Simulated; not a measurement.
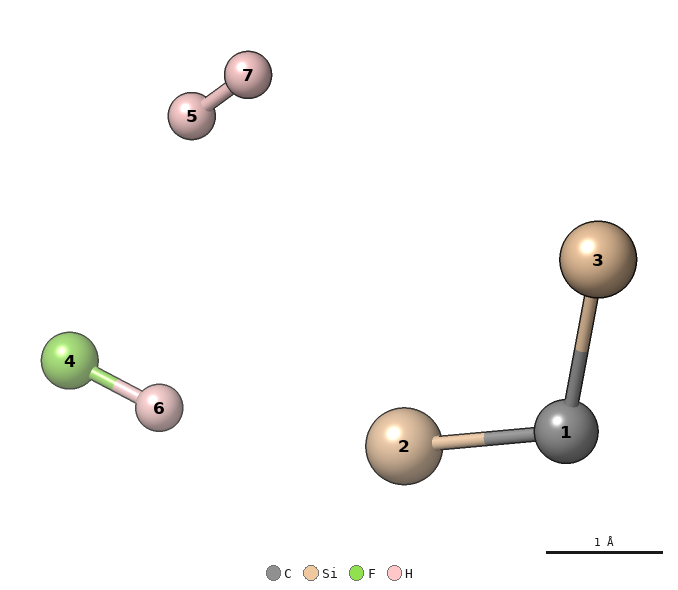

Orthographic view. Distant atoms are faded towards the background colour. The computed structure is the end point of a PBE0-D4/def2-TZVP optimisation. No frequency run is at hand to confirm it as a minimum.

List all interatomic distances (Å) as a matrix.

| atom | C1 | Si2 | Si3 | F4 | H5 | H6 | H7 |
| --- | --- | --- | --- | --- | --- | --- | --- |
| C1 | 0.00 |  |  |  |  |  |  |
| Si2 | 1.68 | 0.00 |  |  |  |  |  |
| Si3 | 1.69 | 2.87 | 0.00 |  |  |  |  |
| F4 | 4.97 | 3.34 | 5.64 | 0.00 |  |  |  |
| H5 | 4.33 | 3.39 | 4.10 | 2.79 | 0.00 |  |  |
| H6 | 4.11 | 2.45 | 4.93 | 0.93 | 2.79 | 0.00 |  |
| H7 | 4.16 | 3.51 | 3.65 | 3.49 | 0.75 | 3.39 | 0.00 |

Run time: the PBE0-D4/def2-TZVP run behind this (7 atoms in its input) took 33 s on 2 threads of Intel Xeon Platinum 8375C. The host was shared, so the time is rough. The program was a development build.
